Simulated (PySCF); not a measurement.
**C5H12N2OSi: density, localisation and related maps**

Input file:

```
{"job": {"kind": "nmr", "xc": "PBE0", "basis": "pcSseg-1"}, "charge": 0, "multiplicity": 1}
C      3.267700    -0.207245    -0.473528
C      2.028039    -0.842913     0.116540
O      2.068882    -1.688947     0.989237
N      0.853320    -0.420252    -0.424949
C     -0.424815    -0.886402     0.069618
C     -1.491901    -0.564769    -0.975848
N     -1.670007     0.878169    -0.914014
Si    -1.482594     1.492311     0.713803
C     -0.823963    -0.154041     1.367812
H      3.427388    -0.568540    -1.501305
H      3.181954     0.889445    -0.511273
H      4.131962    -0.487288     0.139434
H      0.838326     0.367075    -1.062699
H     -0.338683    -1.969028     0.246636
H     -1.149445    -0.887545    -1.974151
H     -2.412297    -1.138570    -0.745370
H     -2.249345     1.289399    -1.634317
H     -2.753107     1.932805     1.377047
H     -0.535498     2.650340     0.778411
H      0.022871    -0.110290     2.066308
H     -1.639713    -0.697319     1.873743
```

Launched as:

```sh
OMP_NUM_THREADS=1 python probes_run.py task.json out
```

Geometry: PBE0-D3(BJ)/def2-SVP.

All numbers below come from PySCF 2.14.0, PBE0/pcSseg-1, SCF density, gas phase, non-relativistic.

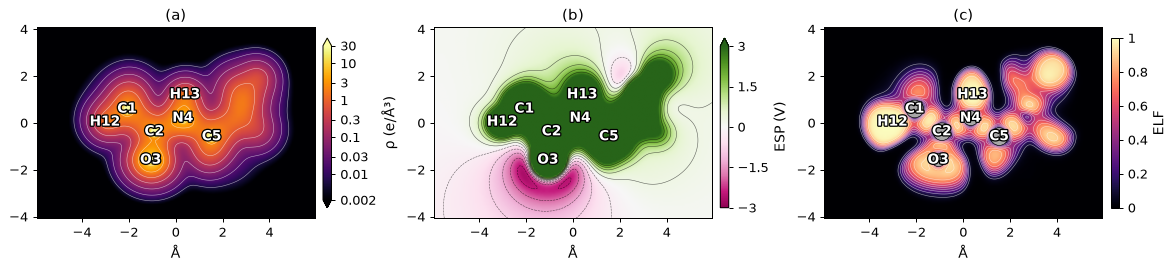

Figure 1. (a) electron density; (b) molecular electrostatic potential; (c) ELF on the plane of atoms C1, C2 and O3. Grey discs cover the atomic cores in the ELF map.

> Describe what can be read from this map.

- The plane passes through C, O, N and H nuclei.
- C–O (1.22 Å): the density is about 3.2 e/Å³ at the midpoint; the ELF peaks at about 0.85 between the atoms; a short, multiple covalent bond.
- C–N (1.36 Å): the density is about 2.3 e/Å³ at the midpoint; the ELF peaks at about 0.90 between the atoms (a covalent bond).
- C–C (1.51 Å): ρ is about 1.7 e/Å³ halfway; the ELF peaks at about 0.95 between the atoms: a covalent bond.
- N–H (1.01 Å): the density is about 2.9 e/Å³ at the midpoint; the ELF climbs to about 1 towards the hydrogen, as it does in any bond to H; an ordinary covalent bond to hydrogen.
- C–N (1.45 Å): the density is about 1.9 e/Å³ at the midpoint; the ELF peaks at about 0.95 between the atoms; a covalent bond.
- The ELF also peaks beside O3, away from the bonds: lone-pair regions.
- In this plane, outside the dense part of the molecule, the potential is most negative (−2.7 V) near O3.

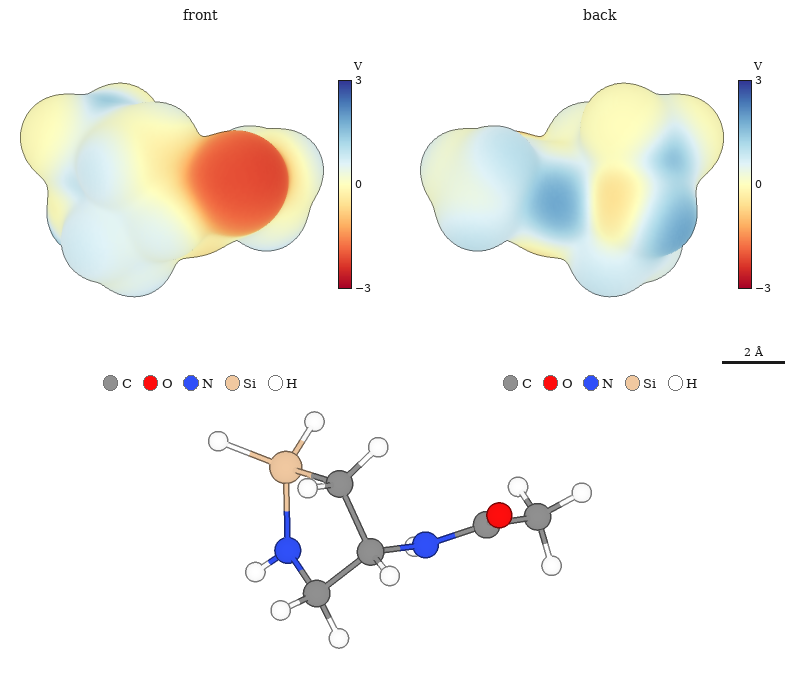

Figure 2. The molecular electrostatic potential painted on the density surface at 0.002 e/bohr³, seen from the front and from behind; the colour scale runs from red (negative) to blue (positive). The bare structure is drawn below in the same view.

> Describe the electrostatic potential map.

The most negative region (about −2.1 V) lies over O3, the most positive (about +1.8 V) over H13 and H17. O3 is a likely acceptor of a hydrogen bond.

> What dipole moment does the calculation give?

Its dipole moment is 3.69 D.

Time and hardware: the PBE0/pcSseg-1 NMR shielding run behind this (21 atoms in its input) took 2.2 min on one thread of AMD EPYC, with a peak memory of 1 GiB. The host was shared with other jobs.
